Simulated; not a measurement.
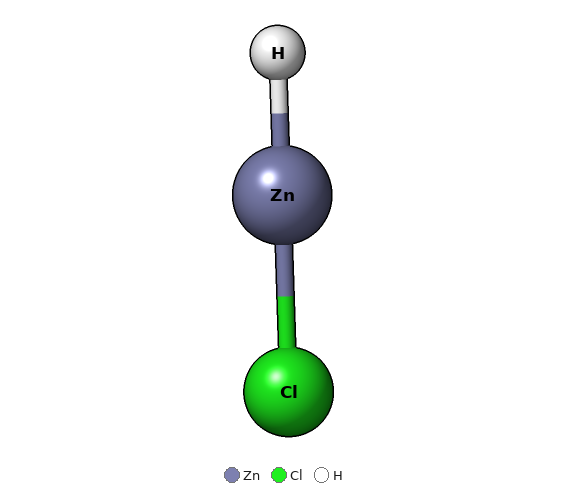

The computed structure is the end point of a PBE0-D4/def2-TZVP optimisation. Properties computed with RKS PBE0-D4/def2-TZVP.

> What is the dipole moment?

1.75 D.

> Give the harmonic zero-point energy at this level.

19.7 kJ/mol.

The PBE0-D4/def2-TZVP vibrational analysis behind this (3 atoms in its input) needed 9.5 s of wall time on 4 threads (processor not recorded). The program was a development build.
